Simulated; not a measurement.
**C4H10O3 (diethylene glycol): MP2/6-31G(d) (spherical functions)**

What is the electronic atomisation energy of C4H10O3 (diethylene glycol) at MP2/6-31G* (spherical functions)? 

The calculation is run with an electronic-structure code.

29 further runs of the same task are left out: 29 set aside as unsound or not needed. Runs told in other sessions of the task aren't counted.

### 1 The system as given

C4H10O3: 17 atoms, total charge 0, spin state singlet. As SMILES, `OCCOCCO`. The coordinates come from a PBE0-D4/def2-TZVP relaxation. This is a higher conformer, about 13 kJ/mol above the lowest found by a separate search.

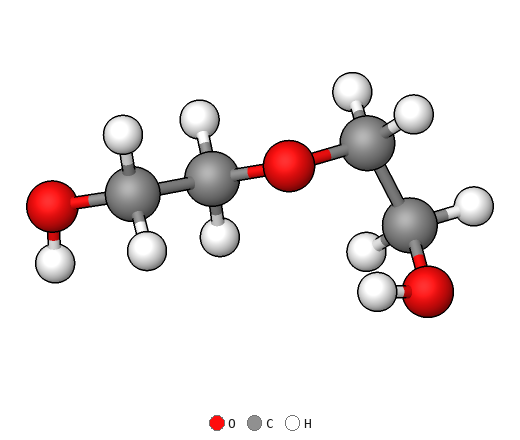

The structure, seen from a chosen angle (oxygen red, carbon grey, hydrogen white).

### 2 The energy at MP2/6-31G(d) (spherical functions)

Input file molecule.yaml:

```yaml
crystal:
  periodic: [false, false, false]
  atoms:
    - {symbol: O, position_ang: [-0.476230, -1.058510, -2.460200]}
    - {symbol: C, position_ang: [-0.035540, -1.760630, -1.323850]}
    - {symbol: C, position_ang: [-0.857350, -1.394850, -0.106970]}
    - {symbol: O, position_ang: [-0.853100, 0.000290, 0.117670]}
    - {symbol: C, position_ang: [0.308980, 0.484500, 0.744010]}
    - {symbol: C, position_ang: [0.107540, 1.958110, 1.030620]}
    - {symbol: O, position_ang: [1.226610, 2.518830, 1.676800]}
    - {symbol: H, position_ang: [-0.682240, -0.164670, -2.164900]}
    - {symbol: H, position_ang: [1.032160, -1.573570, -1.136380]}
    - {symbol: H, position_ang: [-0.145970, -2.829020, -1.528730]}
    - {symbol: H, position_ang: [-0.496620, -1.932040, 0.781170]}
    - {symbol: H, position_ang: [-1.902430, -1.664410, -0.278290]}
    - {symbol: H, position_ang: [1.196700, 0.350640, 0.106410]}
    - {symbol: H, position_ang: [0.494780, -0.053210, 1.684230]}
    - {symbol: H, position_ang: [-0.740520, 2.084200, 1.706230]}
    - {symbol: H, position_ang: [-0.134290, 2.483350, 0.097500]}
    - {symbol: H, position_ang: [1.957520, 2.550970, 1.054670]}
basis:
  gaussian: {orbitals: 6-31G_st_-spherical.json}
correlation: {method: mp2, frozen_orbitals: {C: 1, H: 0, O: 1}}
accuracy: high
```

The basis set 6-31G* is read from a file made from the Basis Set Exchange's data (not shown).

On the command line:

```bash
dft run molecule.yaml --threads 1 --pin off --max-ram 3480MiB --events-out events.jsonl --progress --plain --runs-dir runs
```

Standard output:

```text
Warning: RAYON_NUM_THREADS=1 ignored (pool sized by the plan → 1); use --threads N
Functional definition: HF
  name "HF"
  exchange = exact_x
  correlation = 0
2973 factors; integrals over basis functions are off by at most 1.8e-8 eV
mean field evaluation 1: about -10385.9630 eV, gradient 4.3e1 eV
mean field evaluation 2: about -10385.9685 eV, gradient 4.3e1 eV
mean field evaluation 4: about -10390.1213 eV, gradient 4.7e0 eV
mean field evaluation 8: about -10390.1776 eV, gradient 1.1e-4 eV
mean field -10390.17764033 eV, -381.8319855668 hartree, gradient 2.4e-8 eV, S^2 0.000000; 0 other end points of the search recorded, 0 dependent functions left out
7 core orbitals not correlated: weight in the atoms' cores, before any rotation towards them, 1.000 or more for the frozen orbitals, at most 0.000 for the correlated occupied ones
reference -10390.17764033 eV, -381.8319855668 hartree; 22, 22 occupied and 89, 89 virtual orbitals, 2973 factors
second order -28.35726874 eV of doubles, -0.00000000 eV of singles
Total energy: -10418.53490907 eV, -382.8740959718 hartree
```

It took 9.3 s on 1 thread of Arm Neoverse V1, shared host; peak memory 0.46 GiB.

### 3 The C atom

Input file input.yaml:

```yaml
crystal:
  periodic: [false, false, false]
  atoms:
    - {symbol: C, position_ang: [0.000000, 0.000000, 0.000000]}
basis:
  gaussian:
    orbitals: 6-31G_st_-spherical.json
total_charge: 0
magnetization:
  spin_polarized: true
  initial_magnetization: 2
correlation:
  method: mp2
  frozen_orbitals: {C: 1}
accuracy: high
```

The basis set 6-31G* is read from a file made from the Basis Set Exchange's data (not shown).

Run the same way, it converges to -37.73144 Eh (log not shown).

### 4 The H atom: a single-point energy at UHF/6-31G(d) (spherical functions)

Input file input.yaml:

```yaml
crystal:
  periodic: [false, false, false]
  atoms:
    - {symbol: H, position_ang: [0.000000, 0.000000, 0.000000]}
basis:
  gaussian: {orbitals: "6-31G*"}
magnetization: {spin_polarized: true, initial_magnetization: 1}
hamiltonian: {xc: hf}
accuracy: high
```

Run the same way, it converges to -0.49823 Eh (log not shown).

### 5 The O atom at the same level

Input file molecule.yaml:

```yaml
crystal:
  periodic: [false, false, false]
  atoms:
    - symbol: O
      position_ang: [0.000000, 0.000000, 0.000000]
basis:
  gaussian:
    orbitals: 6-31G_st_-spherical.json
magnetization:
  spin_polarized: true
  initial_magnetization: 2
correlation:
  method: mp2
  frozen_orbitals: {O: 1}
accuracy: high
```

The basis set 6-31G* is read from a file made from the Basis Set Exchange's data (not shown).

On the command line:

```bash
dft run molecule.yaml --threads 1 --pin off --max-ram 3480MiB --events-out events.jsonl --progress --plain --runs-dir runs
```

Standard output:

```text
Warning: RAYON_NUM_THREADS=1 ignored (pool sized by the plan → 1); use --threads N
[... 4 set-up lines as earlier in the session ...]
96 factors; integrals over basis functions are off by at most 1.3e-9 eV
mean field evaluation 1: about -2034.7378 eV, gradient 6.8e0 eV
mean field evaluation 2: about -2034.7385 eV, gradient 6.8e0 eV
mean field evaluation 4: about -2034.9512 eV, gradient 5.8e-1 eV
mean field evaluation 8: about -2034.9540 eV, gradient 4.8e-6 eV
mean field evaluation 16: about -2034.9540 eV, gradient 7.9e-8 eV
mean field -2034.95402066 eV, -74.7831809179 hartree, gradient 8.0e-8 eV, S^2 2.005533; 3 other end points of the search recorded, 0 dependent functions left out
1 core orbitals not correlated: weight in the atoms' cores, before any rotation towards them, 1.000 or more for the frozen orbitals, at most 0.000 for the correlated occupied ones
reference -2034.95402066 eV, -74.7831809179 hartree; 4, 2 occupied and 9, 11 virtual orbitals, 96 factors
second order -2.58450107 eV of doubles, -0.00000000 eV of singles
Total energy: -2037.53852173 eV, -74.8781595803 hartree
```

Wall time 0.06 s (1 thread of Arm Neoverse V1, shared host).

### 6 What came out

Level: MP2/6-31G* (spherical functions), 7 core orbitals frozen.

```
                                             quantity          value
                               molecule: total energy  -382.87410 Eh
molecule: correlation energy (7 core orbitals frozen)    -1042.1 mEh
                                 C atom: total energy   -37.73144 Eh
   C atom: correlation energy (1 core orbital frozen)      -50.9 mEh
            C atom: ⟨S²⟩ of the reference determinant          2.005
                                 H atom: total energy    -0.49823 Eh
                                         H atom: ⟨S²⟩          0.750
                                 O atom: total energy   -74.87816 Eh
   O atom: correlation energy (1 core orbital frozen)      -95.0 mEh
            O atom: ⟨S²⟩ of the reference determinant          2.006
                        electronic atomisation energy      63.444 eV
```

What this shows: Taking the molecule apart into free atoms costs 63.44 eV (6121 kJ/mol), before zero-point energy and without spin-orbit coupling.
